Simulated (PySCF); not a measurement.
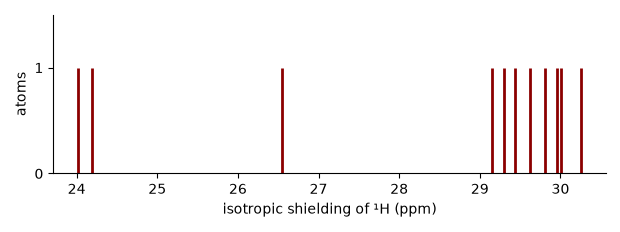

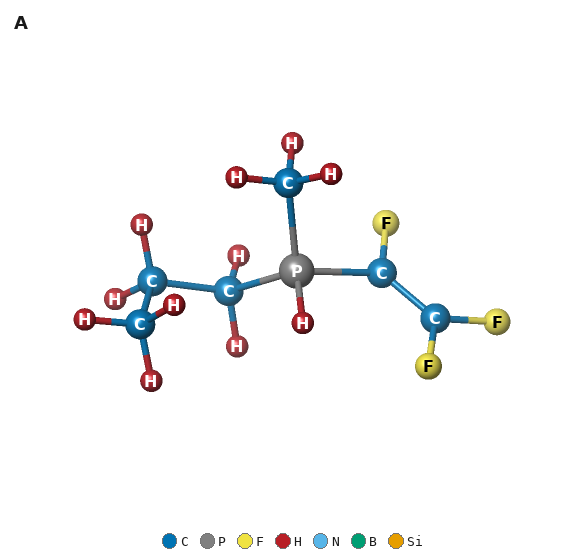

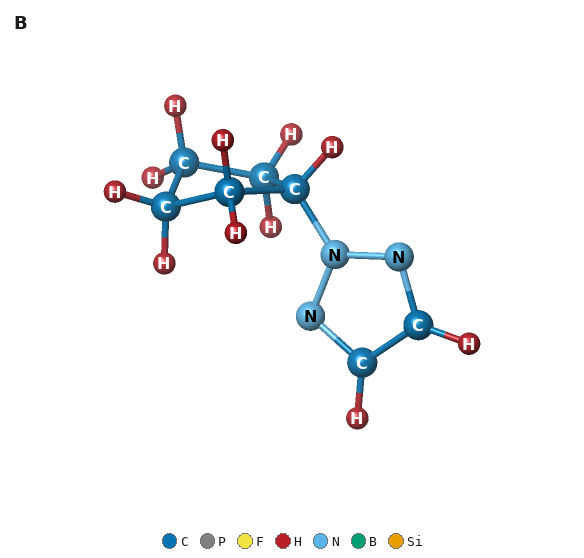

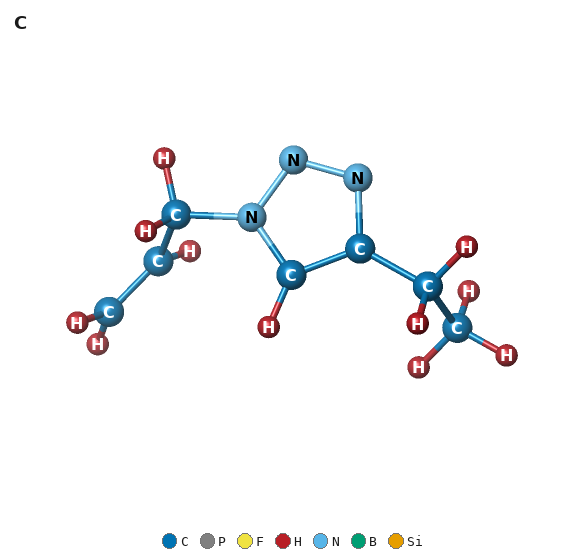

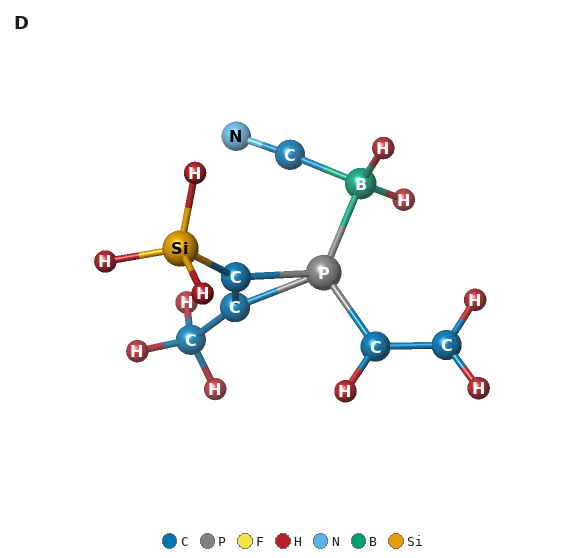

The sticks are computed shieldings of one of the molecules, for one fixed geometry (GFN2-xTB) with near-equal lines merged to their mean. Low shielding means a high chemical shift. Method: GIAO PBE0/pcSseg-1 NMR shielding, non-relativistic, gas phase (PySCF 2.14.0).

Match the spectrum to a structure.

B, `c1cnn(C2CCCC2)n1`. Its 11 H atoms give lines at 24.02, 24.20, 26.54, 29.15, 29.30, 29.44, 29.63, 29.81, 29.96, 30.01, 30.25 ppm.

The geometry is semi-empirical. Around B, P, Si such bond lengths and angles can be off by a tenth of an ångström or more and by several degrees, and values that hang on the shape move with them.

Cost: 4 timed runs behind this (PBE0/pcSseg-1 NMR shielding; inputs of 21 atoms) needed 1.8 to 2.8 min of wall time each, on one thread (processor not recorded).
